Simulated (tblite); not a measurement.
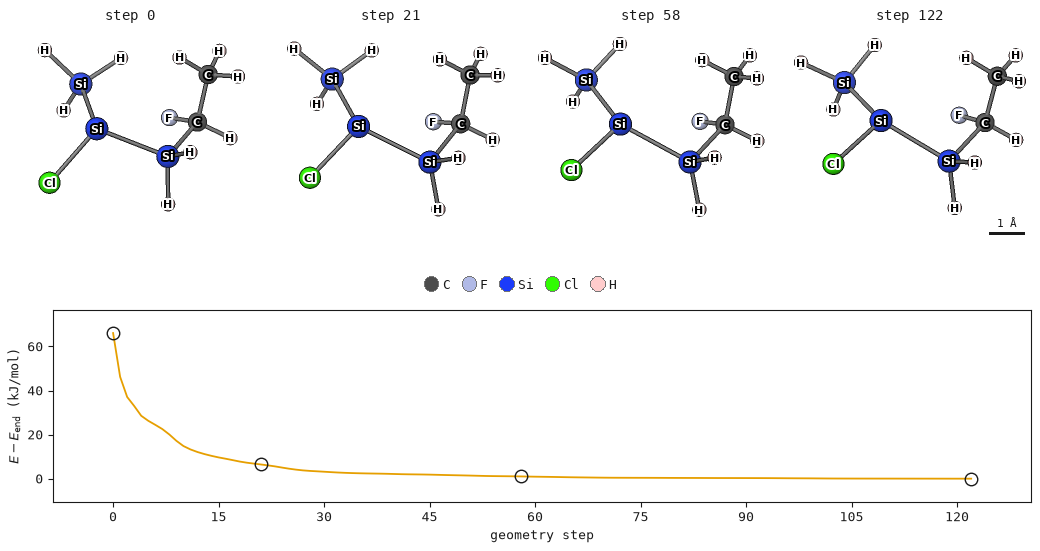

Frames of a relaxation of C₂H₉ClFSi₃ (multiplicity 2), marked on the history of the run. Style: ball-and-stick. Shown at a tilt.

Computed with GFN2-xTB geometry optimisation, gas phase in tblite. 

**Describe the path.**

The atom that moves furthest after the best rigid fit is an H atom (0.87 Å). Largest moves by element: H 0.87 Å, Cl 0.78 Å, Si 0.52 Å, C 0.31 Å, F 0.29 Å. Near-neighbour distances that change, for instance: Si–Si 2.216 → 2.329 Å, C–Si 1.852 → 1.930 Å, Si–Si 2.232 → 2.310 Å, C–H 1.126 → 1.086 Å. Among the angles between lasting bonds that change: Si–Si–Si 109.1° → 127.5°, Si–Si–H 112.4° → 125.6°, Si–Si–H 106.9° → 114.6°. Among other motions, groups turn about Si–Si by about 30°, Si–Si by about 25°. Over 122 geometry steps the energy falls by 66.1 kJ/mol. From step 0 to 21: an H atom moves most (0.35 Å), energy −59.6 kJ/mol. From step 21 to 58: H atoms move most (0.39 Å), energy −5.43 kJ/mol. From step 58 to 122: the Cl atom moves most (0.31 Å), energy −1.02 kJ/mol.

```csv
step,"E − E(0), kJ/mol"
0,0.00
1,-19.87
2,-29.01
3,-33.11
4,-37.55
5,-39.82
6,-41.66
7,-43.58
8,-46.05
9,-48.91
10,-51.28
16,-57.03
22,-60.04
28,-62.57
34,-63.55
39,-63.88
45,-64.25
51,-64.70
57,-65.02
63,-65.33
69,-65.61
75,-65.69
81,-65.76
87,-65.80
93,-65.84
98,-65.93
104,-66.03
110,-66.05
116,-66.07
122,-66.09
```

The GFN2-xTB geometry optimisation behind this (16 atoms in its input) took 1 s on one thread of Arm Neoverse V2, with a peak memory of 0.18 GiB. The host was shared with other jobs, which can slow a run.
